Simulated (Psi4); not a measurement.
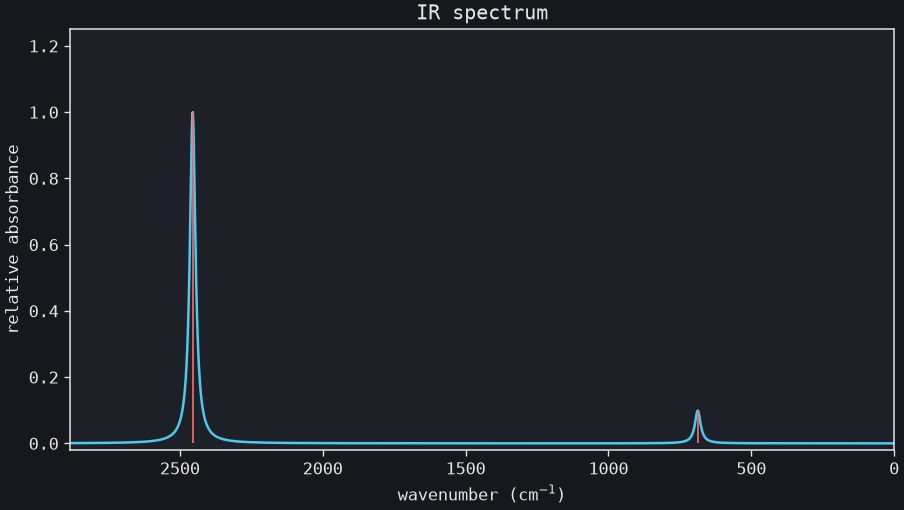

Unscaled harmonic wavenumbers and double-harmonic intensities, PBE0/def2-TZVP (dispersion D4), Psi4 1.11, at a geometry relaxed at this level, isolated molecule. Modes within 2 cm⁻¹ of each other count as one line, with their intensities summed. Lorentzian lines of 24 cm⁻¹ full width. Close modes add up in the curve.

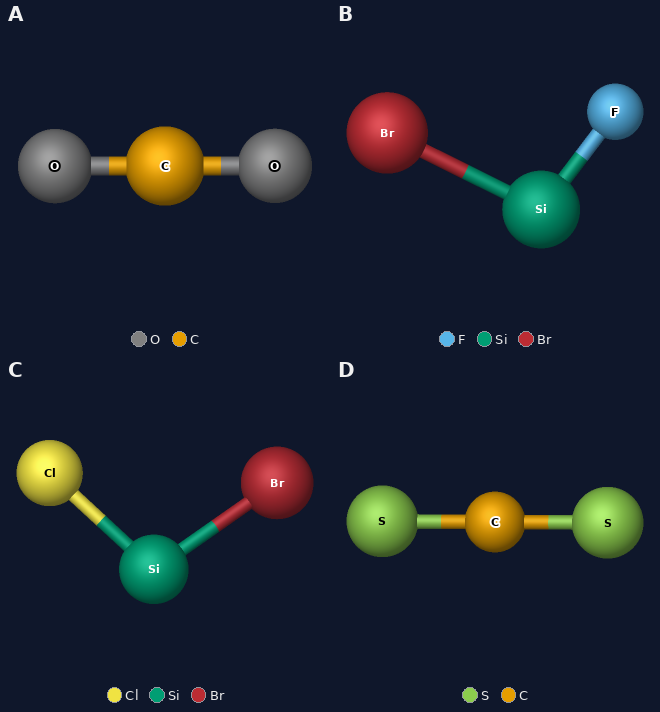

### Which molecule gives this infrared spectrum? The candidates are drawn in the second picture.

Structure A, CO₂, SMILES O=C=O. It has its most intense lines at 2455.2 and 687.3 cm⁻¹.

Time and hardware: 4 timed runs behind this (inputs of 3 atoms) took 44 s to 4.1 min of wall time each, on 1 to 2 threads of various AMD EPYC and Intel Xeon processors. The hosts were shared with other jobs.
